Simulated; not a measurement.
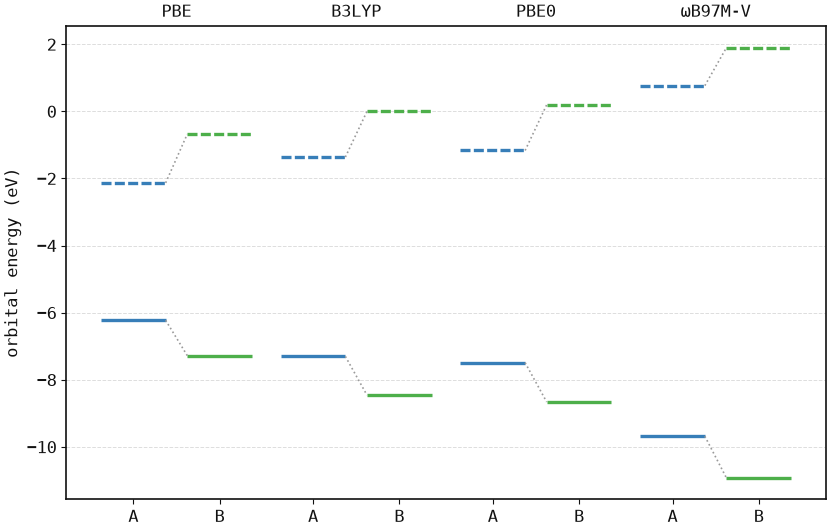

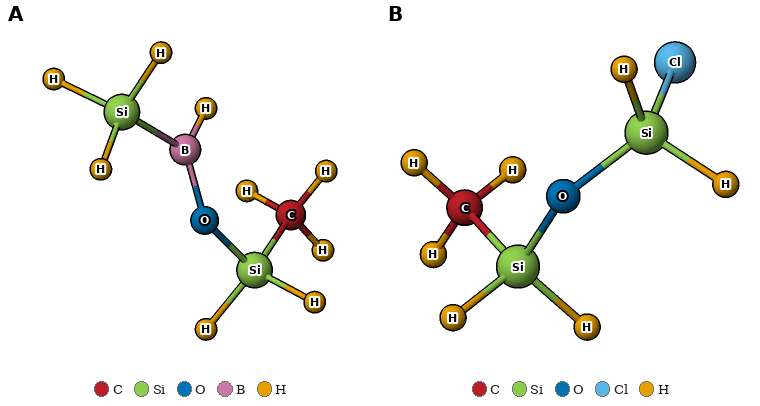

One change: A, CH₉BOSi₂ (SMILES C[SiH2]OB[SiH3]), becomes B, CH₇ClOSi₂ (SMILES C[SiH2]O[SiH2]Cl). BSiH₄ (bound through B) on O is replaced by SiH₂Cl (bound through Si). HOMO (solid) and LUMO (dashed) computed in def2-TZVPP at PBE0-D4/def2-TZVP geometries, both minima by their frequencies, gas phase. Empty levels above zero depend strongly on the basis.

### What does the change do to HOMO and LUMO?

PBE: the HOMO falls by 1.05 eV, the LUMO rises by 1.45 eV, and the separation goes from 4.10 to 6.60 eV. B3LYP: the HOMO falls by 1.15 eV, the LUMO rises by 1.36 eV, and the separation goes from 5.94 to 8.46 eV. PBE0: the HOMO falls by 1.17 eV, the LUMO rises by 1.36 eV, and the separation goes from 6.33 to 8.86 eV. ωB97M-V: the HOMO falls by 1.24 eV, the LUMO rises by 1.13 eV, and the separation goes from 10.45 to 12.83 eV.

### Do the functionals agree on the effect?

They agree on the direction for both levels; the HOMO shift lies between −1.24 and −1.05 eV and the LUMO shift between 1.13 and 1.45 eV, while the separations themselves differ by up to 6.4 eV between functionals.

Caveats: one conformer of each flexible molecule.
